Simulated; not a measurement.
**Molecular dynamics of ZnSiH4ClF (part 1 of 4)**

ZnSiH4ClF, computed with RHF/def2-SVP.

It belongs to a series of runs on one base structure; here: dynamics from the highest image of the converged band.

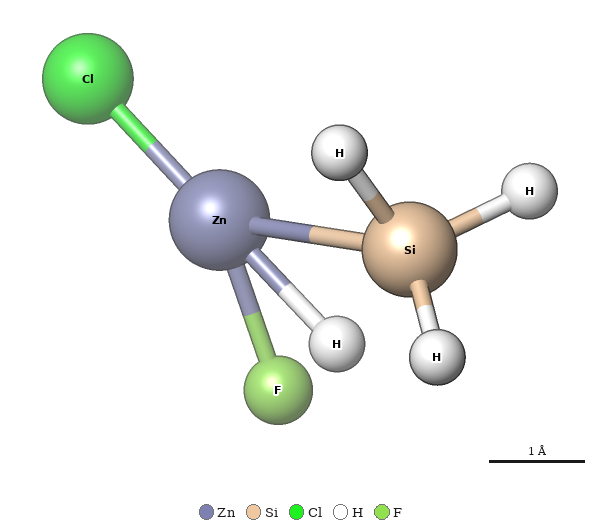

**Figure 1.** The input geometry (ball-and-stick view, seen at a tilt). Sticks mark near contacts.

### Key numbers

```tsv
quantity	value
outcome	finished
mean temperature over the second half	1560 K
trajectory	200 steps, 100 fs
ensemble	nve
temperature in the input	100.0 K
time step	0.5 fs
potential energy (last step)	−71497.5312 eV
mean-field energy (last step)	−71497.5312 eV
largest force (length of the vector) (last step)	2.563 eV/Å
hardware	2 threads of Arm Neoverse V2, 24 GiB of memory available, shared host
wall time	3.5 min (CPU time 6.5 min)
peak memory	0.2 GiB
```

### Notes

So short a trajectory is not equilibrated.

### Input
```yaml
crystal:
  periodic: [false, false, false]
  atoms:
    - { symbol: Zn, position_ang: [-0.048833, -1.264508, -0.981381] }
    - { symbol: Si, position_ang: [0.214496, 0.854581, 0.819434] }
    - { symbol: Cl, position_ang: [0.977832, -3.067176, -1.507288] }
    - { symbol: H, position_ang: [-0.970597, 0.311333, -0.504128] }
    - { symbol: F, position_ang: [-1.598351, -0.181071, -1.38819] }
    - { symbol: H, position_ang: [1.674375, 0.558939, 0.790768] }
    - { symbol: H, position_ang: [0.047561, 2.313116, 0.611717] }
    - { symbol: H, position_ang: [-0.296683, 0.474885, 2.15897] }
basis:
  gaussian: { orbitals: def2-SVP }
hamiltonian:
  xc: hf
md:
  timestep: 0.5
  n_steps: 200
  ensemble: nve
  temperature: 100.0
  initial_velocities: maxwell_boltzmann
  seed: 9457
```

Launched with:
```bash
dft run input.yaml --threads 2 --pin off --max-ram 3072MiB --backend cpu --events-out ev --progress --plain --runs-dir out
```

### The program's output
```
Engine: dft, aarch64-unknown-linux-gnu
Functional definition: HF
  exchange = exact_x
  correlation = 0
1021 factors; integrals over basis functions are off by at most 2.4e-4 eV
mean field evaluation 1: about -71493.5810 eV, gradient 3.1e1 eV
mean field evaluation 2: about -71493.7515 eV, gradient 3.2e1 eV
mean field evaluation 4: about -71496.2480 eV, gradient 2.7e0 eV
mean field evaluation 8: about -71496.2883 eV, gradient 2.8e-1 eV
mean field -71496.28863630 eV, -2627.4401454592 hartree, gradient 2.6e-5 eV, S^2 0.000000; 0 other end points of the search recorded, 0 dependent functions left out
the calculation of the forces begins
reference -71496.28863630 eV, -2627.4401454592 hartree; 37, 37 occupied and 64, 64 virtual orbitals, 1021 factors
md step     0: t =     0.00 fs  T =   100.0 K  F+E_penalty+E_count = -71496.28863630 eV  E_kin = 0.077556 eV  conserved = -71496.21108030 eV  (41 SCF iters)
these checks for a lower state are left out or cut short: starts, cluster_reference, orbital_swaps, neighbouring_geometries, increment
1021 factors; integrals over basis functions are off by at most 2.4e-4 eV
mean field evaluation 16: about -71496.0341 eV, gradient 1.3e0 eV
mean field -71496.28762631 eV, -2627.4401083426 hartree, gradient 9.9e-6 eV, S^2 0.000000; 0 other end points of the search recorded, 0 dependent functions left out
the calculation of the forces begins
reference -71496.28762631 eV, -2627.4401083426 hartree; 37, 37 occupied and 64, 64 virtual orbitals, 1021 factors
md step     1: t =     0.50 fs  T =    98.7 K  F+E_penalty+E_count = -71496.28762631 eV  E_kin = 0.076557 eV  conserved = -71496.21106893 eV  (39 SCF iters)
[... from here on the SCF iterations and repeated set-up lines of each step are left out, up to the last step ...]
md step     2: t =     1.00 fs  T =    95.3 K  F+E_penalty+E_count = -71496.28496809 eV  E_kin = 0.073928 eV  conserved = -71496.21104039 eV  (40 SCF iters)
md step     3: t =     1.50 fs  T =    90.4 K  F+E_penalty+E_count = -71496.28110870 eV  E_kin = 0.070109 eV  conserved = -71496.21100011 eV  (39 SCF iters)
md step     4: t =     2.00 fs  T =    84.8 K  F+E_penalty+E_count = -71496.27668629 eV  E_kin = 0.065732 eV  conserved = -71496.21095432 eV  (40 SCF iters)
md step     5: t =     2.50 fs  T =    79.3 K  F+E_penalty+E_count = -71496.27243152 eV  E_kin = 0.061522 eV  conserved = -71496.21090916 eV  (39 SCF iters)
md step     6: t =     3.00 fs  T =    75.0 K  F+E_penalty+E_count = -71496.26906913 eV  E_kin = 0.058199 eV  conserved = -71496.21087011 eV  (39 SCF iters)
md step     7: t =     3.50 fs  T =    72.7 K  F+E_penalty+E_count = -71496.26723254 eV  E_kin = 0.056392 eV  conserved = -71496.21084098 eV  (39 SCF iters)
md step     8: t =     4.00 fs  T =    73.0 K  F+E_penalty+E_count = -71496.26740309 eV  E_kin = 0.056579 eV  conserved = -71496.21082393 eV  (39 SCF iters)
md step     9: t =     4.50 fs  T =    76.1 K  F+E_penalty+E_count = -71496.26987700 eV  E_kin = 0.059057 eV  conserved = -71496.21081962 eV  (39 SCF iters)
md step    10: t =     5.00 fs  T =    82.4 K  F+E_penalty+E_count = -71496.27475885 eV  E_kin = 0.063931 eV  conserved = -71496.21082773 eV  (39 SCF iters)
md step    11: t =     5.50 fs  T =    91.7 K  F+E_penalty+E_count = -71496.28197288 eV  E_kin = 0.071125 eV  conserved = -71496.21084739 eV  (39 SCF iters)
md step    12: t =     6.00 fs  T =   103.7 K  F+E_penalty+E_count = -71496.29128082 eV  E_kin = 0.080402 eV  conserved = -71496.21087929 eV  (39 SCF iters)
md step    13: t =     6.50 fs  T =   117.8 K  F+E_penalty+E_count = -71496.30228509 eV  E_kin = 0.091360 eV  conserved = -71496.21092548 eV  (39 SCF iters)
md step    14: t =     7.00 fs  T =   133.3 K  F+E_penalty+E_count = -71496.31440861 eV  E_kin = 0.103418 eV  conserved = -71496.21099106 eV  (39 SCF iters)
md step    15: t =     7.50 fs  T =   149.3 K  F+E_penalty+E_count = -71496.32684584 eV  E_kin = 0.115766 eV  conserved = -71496.21107997 eV  (39 SCF iters)
md step    16: t =     8.00 fs  T =   164.2 K  F+E_penalty+E_count = -71496.33852905 eV  E_kin = 0.127340 eV  conserved = -71496.21118873 eV  (39 SCF iters)
md step    17: t =     8.50 fs  T =   176.5 K  F+E_penalty+E_count = -71496.34820524 eV  E_kin = 0.136910 eV  conserved = -71496.21129553 eV  (39 SCF iters)
md step    18: t =     9.00 fs  T =   184.9 K  F+E_penalty+E_count = -71496.35477413 eV  E_kin = 0.143422 eV  conserved = -71496.21135206 eV  (39 SCF iters)
md step    19: t =     9.50 fs  T =   189.1 K  F+E_penalty+E_count = -71496.35798817 eV  E_kin = 0.146695 eV  conserved = -71496.21129274 eV  (39 SCF iters)
md step    20: t =    10.00 fs  T =   191.2 K  F+E_penalty+E_count = -71496.35933806 eV  E_kin = 0.148258 eV  conserved = -71496.21108047 eV  (35 SCF iters)
md step    21: t =    10.50 fs  T =   195.6 K  F+E_penalty+E_count = -71496.36244597 eV  E_kin = 0.151671 eV  conserved = -71496.21077546 eV  (39 SCF iters)
md step    22: t =    11.00 fs  T =   208.2 K  F+E_penalty+E_count = -71496.37203776 eV  E_kin = 0.161484 eV  conserved = -71496.21055388 eV  (39 SCF iters)
md step    23: t =    11.50 fs  T =   233.1 K  F+E_penalty+E_count = -71496.39134641 eV  E_kin = 0.180744 eV  conserved = -71496.21060206 eV  (39 SCF iters)
md step    24: t =    12.00 fs  T =   268.9 K  F+E_penalty+E_count = -71496.41950512 eV  E_kin = 0.208556 eV  conserved = -71496.21094897 eV  (39 SCF iters)
md step    25: t =    12.50 fs  T =   309.2 K  F+E_penalty+E_count = -71496.45124262 eV  E_kin = 0.239823 eV  conserved = -71496.21141914 eV  (38 SCF iters)
md step    26: t =    13.00 fs  T =   345.2 K  F+E_penalty+E_count = -71496.47948160 eV  E_kin = 0.267710 eV  conserved = -71496.21177130 eV  (39 SCF iters)
md step    27: t =    13.50 fs  T =   370.1 K  F+E_penalty+E_count = -71496.49890840 eV  E_kin = 0.287044 eV  conserved = -71496.21186440 eV  (39 SCF iters)
md step    28: t =    14.00 fs  T =   382.2 K  F+E_penalty+E_count = -71496.50813524 eV  E_kin = 0.296431 eV  conserved = -71496.21170438 eV  (39 SCF iters)
md step    29: t =    14.50 fs  T =   384.6 K  F+E_penalty+E_count = -71496.50970182 eV  E_kin = 0.298317 eV  conserved = -71496.21138472 eV  (39 SCF iters)
md step    30: t =    15.00 fs  T =   383.8 K  F+E_penalty+E_count = -71496.50868740 eV  E_kin = 0.297670 eV  conserved = -71496.21101731 eV  (39 SCF iters)
md step    31: t =    15.50 fs  T =   387.1 K  F+E_penalty+E_count = -71496.51095365 eV  E_kin = 0.300253 eV  conserved = -71496.21070020 eV  (40 SCF iters)
md step    32: t =    16.00 fs  T =   401.0 K  F+E_penalty+E_count = -71496.52154905 eV  E_kin = 0.311031 eV  conserved = -71496.21051791 eV  (39 SCF iters)
md step    33: t =    16.50 fs  T =   429.1 K  F+E_penalty+E_count = -71496.54334225 eV  E_kin = 0.332798 eV  conserved = -71496.21054446 eV  (39 SCF iters)
md step    34: t =    17.00 fs  T =   470.7 K  F+E_penalty+E_count = -71496.57586891 eV  E_kin = 0.365036 eV  conserved = -71496.21083327 eV  (39 SCF iters)
md step    35: t =    17.50 fs  T =   520.0 K  F+E_penalty+E_count = -71496.61462793 eV  E_kin = 0.403262 eV  conserved = -71496.21136615 eV  (39 SCF iters)
md step    36: t =    18.00 fs  T =   566.8 K  F+E_penalty+E_count = -71496.65159015 eV  E_kin = 0.439616 eV  conserved = -71496.21197452 eV  (39 SCF iters)
md step    37: t =    18.50 fs  T =   600.5 K  F+E_penalty+E_count = -71496.67802381 eV  E_kin = 0.465724 eV  conserved = -71496.21230030 eV  (39 SCF iters)
md step    38: t =    19.00 fs  T =   616.3 K  F+E_penalty+E_count = -71496.68995066 eV  E_kin = 0.477994 eV  conserved = -71496.21195645 eV  (36 SCF iters)
md step    39: t =    19.50 fs  T =   622.2 K  F+E_penalty+E_count = -71496.69350819 eV  E_kin = 0.482542 eV  conserved = -71496.21096644 eV  (39 SCF iters)
md step    40: t =    20.00 fs  T =   636.7 K  F+E_penalty+E_count = -71496.70389219 eV  E_kin = 0.493824 eV  conserved = -71496.21006815 eV  (38 SCF iters)
md step    41: t =    20.50 fs  T =   675.9 K  F+E_penalty+E_count = -71496.73432736 eV  E_kin = 0.524181 eV  conserved = -71496.21014666 eV  (39 SCF iters)
md step    42: t =    21.00 fs  T =   738.0 K  F+E_penalty+E_count = -71496.78358302 eV  E_kin = 0.572396 eV  conserved = -71496.21118712 eV  (39 SCF iters)
md step    43: t =    21.50 fs  T =   804.6 K  F+E_penalty+E_count = -71496.83625481 eV  E_kin = 0.623982 eV  conserved = -71496.21227247 eV  (39 SCF iters)
md step    44: t =    22.00 fs  T =   855.1 K  F+E_penalty+E_count = -71496.87582926 eV  E_kin = 0.663194 eV  conserved = -71496.21263558 eV  (39 SCF iters)
md step    45: t =    22.50 fs  T =   881.9 K  F+E_penalty+E_count = -71496.89622467 eV  E_kin = 0.683990 eV  conserved = -71496.21223499 eV  (39 SCF iters)
md step    46: t =    23.00 fs  T =   891.7 K  F+E_penalty+E_count = -71496.90306898 eV  E_kin = 0.691597 eV  conserved = -71496.21147199 eV  (39 SCF iters)
md step    47: t =    23.50 fs  T =   899.0 K  F+E_penalty+E_count = -71496.90799445 eV  E_kin = 0.697236 eV  conserved = -71496.21075858 eV  (39 SCF iters)
md step    48: t =    24.00 fs  T =   917.8 K  F+E_penalty+E_count = -71496.92219462 eV  E_kin = 0.711842 eV  conserved = -71496.21035268 eV  (39 SCF iters)
md step    49: t =    24.50 fs  T =   956.4 K  F+E_penalty+E_count = -71496.95212479 eV  E_kin = 0.741751 eV  conserved = -71496.21037352 eV  (39 SCF iters)
md step    50: t =    25.00 fs  T =  1014.3 K  F+E_penalty+E_count = -71496.99745584 eV  E_kin = 0.786620 eV  conserved = -71496.21083577 eV  (39 SCF iters)
md step    51: t =    25.50 fs  T =  1082.2 K  F+E_penalty+E_count = -71497.05090563 eV  E_kin = 0.839279 eV  conserved = -71496.21162693 eV  (39 SCF iters)
md step    52: t =    26.00 fs  T =  1144.8 K  F+E_penalty+E_count = -71497.10029276 eV  E_kin = 0.887856 eV  conserved = -71496.21243700 eV  (39 SCF iters)
md step    53: t =    26.50 fs  T =  1187.4 K  F+E_penalty+E_count = -71497.13368488 eV  E_kin = 0.920930 eV  conserved = -71496.21275522 eV  (38 SCF iters)
md step    54: t =    27.00 fs  T =  1205.6 K  F+E_penalty+E_count = -71497.14720854 eV  E_kin = 0.935051 eV  conserved = -71496.21215740 eV  (38 SCF iters)
md step    55: t =    27.50 fs  T =  1211.9 K  F+E_penalty+E_count = -71497.15080269 eV  E_kin = 0.939909 eV  conserved = -71496.21089350 eV  (38 SCF iters)
md step    56: t =    28.00 fs  T =  1229.6 K  F+E_penalty+E_count = -71497.16365799 eV  E_kin = 0.953606 eV  conserved = -71496.21005199 eV  (38 SCF iters)
md step    57: t =    28.50 fs  T =  1273.5 K  F+E_penalty+E_count = -71497.19815975 eV  E_kin = 0.987641 eV  conserved = -71496.21051888 eV  (34 SCF iters)
md step    58: t =    29.00 fs  T =  1335.3 K  F+E_penalty+E_count = -71497.24741751 eV  E_kin = 1.035571 eV  conserved = -71496.21184633 eV  (36 SCF iters)
md step    59: t =    29.50 fs  T =  1390.9 K  F+E_penalty+E_count = -71497.29155247 eV  E_kin = 1.078720 eV  conserved = -71496.21283209 eV  (37 SCF iters)
md step    60: t =    30.00 fs  T =  1421.1 K  F+E_penalty+E_count = -71497.31503605 eV  E_kin = 1.102180 eV  conserved = -71496.21285567 eV  (38 SCF iters)
md step    61: t =    30.50 fs  T =  1424.0 K  F+E_penalty+E_count = -71497.31652654 eV  E_kin = 1.104375 eV  conserved = -71496.21215143 eV  (38 SCF iters)
md step    62: t =    31.00 fs  T =  1411.8 K  F+E_penalty+E_count = -71497.30616943 eV  E_kin = 1.094909 eV  conserved = -71496.21126046 eV  (36 SCF iters)
md step    63: t =    31.50 fs  T =  1401.5 K  F+E_penalty+E_count = -71497.29757607 eV  E_kin = 1.086976 eV  conserved = -71496.21060049 eV  (37 SCF iters)
md step    64: t =    32.00 fs  T =  1406.4 K  F+E_penalty+E_count = -71497.30109775 eV  E_kin = 1.090717 eV  conserved = -71496.21038093 eV  (38 SCF iters)
md step    65: t =    32.50 fs  T =  1430.6 K  F+E_penalty+E_count = -71497.32021112 eV  E_kin = 1.109552 eV  conserved = -71496.21065931 eV  (38 SCF iters)
md step    66: t =    33.00 fs  T =  1468.8 K  F+E_penalty+E_count = -71497.35050020 eV  E_kin = 1.139133 eV  conserved = -71496.21136748 eV  (37 SCF iters)
md step    67: t =    33.50 fs  T =  1506.9 K  F+E_penalty+E_count = -71497.38092553 eV  E_kin = 1.168663 eV  conserved = -71496.21226279 eV  (37 SCF iters)
md step    68: t =    34.00 fs  T =  1528.1 K  F+E_penalty+E_count = -71497.39799941 eV  E_kin = 1.185126 eV  conserved = -71496.21287390 eV  (37 SCF iters)
md step    69: t =    34.50 fs  T =  1522.3 K  F+E_penalty+E_count = -71497.39328472 eV  E_kin = 1.180639 eV  conserved = -71496.21264553 eV  (38 SCF iters)
md step    70: t =    35.00 fs  T =  1495.6 K  F+E_penalty+E_count = -71497.37143251 eV  E_kin = 1.159959 eV  conserved = -71496.21147301 eV  (38 SCF iters)
md step    71: t =    35.50 fs  T =  1470.6 K  F+E_penalty+E_count = -71497.35076447 eV  E_kin = 1.140549 eV  conserved = -71496.21021519 eV  (37 SCF iters)
md step    72: t =    36.00 fs  T =  1469.9 K  F+E_penalty+E_count = -71497.35006128 eV  E_kin = 1.139959 eV  conserved = -71496.21010262 eV  (38 SCF iters)
md step    73: t =    36.50 fs  T =  1495.3 K  F+E_penalty+E_count = -71497.37097084 eV  E_kin = 1.159709 eV  conserved = -71496.21126196 eV  (38 SCF iters)
md step    74: t =    37.00 fs  T =  1526.3 K  F+E_penalty+E_count = -71497.39625110 eV  E_kin = 1.183713 eV  conserved = -71496.21253831 eV  (38 SCF iters)
md step    75: t =    37.50 fs  T =  1538.6 K  F+E_penalty+E_count = -71497.40618280 eV  E_kin = 1.193262 eV  conserved = -71496.21292108 eV  (38 SCF iters)
md step    76: t =    38.00 fs  T =  1523.4 K  F+E_penalty+E_count = -71497.39382978 eV  E_kin = 1.181457 eV  conserved = -71496.21237280 eV  (36 SCF iters)
md step    77: t =    38.50 fs  T =  1489.5 K  F+E_penalty+E_count = -71497.36659357 eV  E_kin = 1.155166 eV  conserved = -71496.21142772 eV  (38 SCF iters)
md step    78: t =    39.00 fs  T =  1454.5 K  F+E_penalty+E_count = -71497.33863231 eV  E_kin = 1.128028 eV  conserved = -71496.21060479 eV  (38 SCF iters)
md step    79: t =    39.50 fs  T =  1434.5 K  F+E_penalty+E_count = -71497.32271171 eV  E_kin = 1.112510 eV  conserved = -71496.21020134 eV  (37 SCF iters)
md step    80: t =    40.00 fs  T =  1437.5 K  F+E_penalty+E_count = -71497.32518248 eV  E_kin = 1.114855 eV  conserved = -71496.21032720 eV  (27 SCF iters)
md step    81: t =    40.50 fs  T =  1461.0 K  F+E_penalty+E_count = -71497.34403618 eV  E_kin = 1.133083 eV  conserved = -71496.21095303 eV  (38 SCF iters)
md step    82: t =    41.00 fs  T =  1492.6 K  F+E_penalty+E_count = -71497.36947409 eV  E_kin = 1.157592 eV  conserved = -71496.21188209 eV  (38 SCF iters)
md step    83: t =    41.50 fs  T =  1514.6 K  F+E_penalty+E_count = -71497.38736212 eV  E_kin = 1.174682 eV  conserved = -71496.21268012 eV  (38 SCF iters)
md step    84: t =    42.00 fs  T =  1513.2 K  F+E_penalty+E_count = -71497.38629138 eV  E_kin = 1.173547 eV  conserved = -71496.21274442 eV  (37 SCF iters)
md step    85: t =    42.50 fs  T =  1489.0 K  F+E_penalty+E_count = -71497.36655990 eV  E_kin = 1.154795 eV  conserved = -71496.21176481 eV  (36 SCF iters)
md step    86: t =    43.00 fs  T =  1461.5 K  F+E_penalty+E_count = -71497.34387550 eV  E_kin = 1.133500 eV  conserved = -71496.21037558 eV  (37 SCF iters)
md step    87: t =    43.50 fs  T =  1456.0 K  F+E_penalty+E_count = -71497.33915297 eV  E_kin = 1.129245 eV  conserved = -71496.20990816 eV  (26 SCF iters)
md step    88: t =    44.00 fs  T =  1480.7 K  F+E_penalty+E_count = -71497.35925871 eV  E_kin = 1.148378 eV  conserved = -71496.21088109 eV  (36 SCF iters)
md step    89: t =    44.50 fs  T =  1518.2 K  F+E_penalty+E_count = -71497.38975137 eV  E_kin = 1.177452 eV  conserved = -71496.21229902 eV  (36 SCF iters)
md step    90: t =    45.00 fs  T =  1542.1 K  F+E_penalty+E_count = -71497.40893697 eV  E_kin = 1.195995 eV  conserved = -71496.21294185 eV  (37 SCF iters)
md step    91: t =    45.50 fs  T =  1538.7 K  F+E_penalty+E_count = -71497.40594230 eV  E_kin = 1.193391 eV  conserved = -71496.21255087 eV  (36 SCF iters)
md step    92: t =    46.00 fs  T =  1513.7 K  F+E_penalty+E_count = -71497.38557055 eV  E_kin = 1.173949 eV  conserved = -71496.21162128 eV  (36 SCF iters)
md step    93: t =    46.50 fs  T =  1483.9 K  F+E_penalty+E_count = -71497.36154790 eV  E_kin = 1.150817 eV  conserved = -71496.21073120 eV  (36 SCF iters)
md step    94: t =    47.00 fs  T =  1466.5 K  F+E_penalty+E_count = -71497.34760153 eV  E_kin = 1.137365 eV  conserved = -71496.21023680 eV  (28 SCF iters)
md step    95: t =    47.50 fs  T =  1471.5 K  F+E_penalty+E_count = -71497.35151267 eV  E_kin = 1.141232 eV  conserved = -71496.21028079 eV  (28 SCF iters)
md step    96: t =    48.00 fs  T =  1497.9 K  F+E_penalty+E_count = -71497.37258868 eV  E_kin = 1.161735 eV  conserved = -71496.21085330 eV  (36 SCF iters)
md step    97: t =    48.50 fs  T =  1534.5 K  F+E_penalty+E_count = -71497.40185685 eV  E_kin = 1.190076 eV  conserved = -71496.21178063 eV  (36 SCF iters)
md step    98: t =    49.00 fs  T =  1563.4 K  F+E_penalty+E_count = -71497.42514211 eV  E_kin = 1.212489 eV  conserved = -71496.21265274 eV  (37 SCF iters)
md step    99: t =    49.50 fs  T =  1569.1 K  F+E_penalty+E_count = -71497.42982330 eV  E_kin = 1.216970 eV  conserved = -71496.21285375 eV  (37 SCF iters)
md step   100: t =    50.00 fs  T =  1550.1 K  F+E_penalty+E_count = -71497.41414259 eV  E_kin = 1.202166 eV  conserved = -71496.21197661 eV  (37 SCF iters)
md step   101: t =    50.50 fs  T =  1523.9 K  F+E_penalty+E_count = -71497.39242469 eV  E_kin = 1.181901 eV  conserved = -71496.21052416 eV  (37 SCF iters)
md step   102: t =    51.00 fs  T =  1517.4 K  F+E_penalty+E_count = -71497.38665637 eV  E_kin = 1.176801 eV  conserved = -71496.20985520 eV  (27 SCF iters)
md step   103: t =    51.50 fs  T =  1542.1 K  F+E_penalty+E_count = -71497.40671407 eV  E_kin = 1.196016 eV  conserved = -71496.21069774 eV  (36 SCF iters)
md step   104: t =    52.00 fs  T =  1583.3 K  F+E_penalty+E_count = -71497.44015091 eV  E_kin = 1.227981 eV  conserved = -71496.21216969 eV  (37 SCF iters)
md step   105: t =    52.50 fs  T =  1613.9 K  F+E_penalty+E_count = -71497.46461683 eV  E_kin = 1.251675 eV  conserved = -71496.21294218 eV  (36 SCF iters)
```
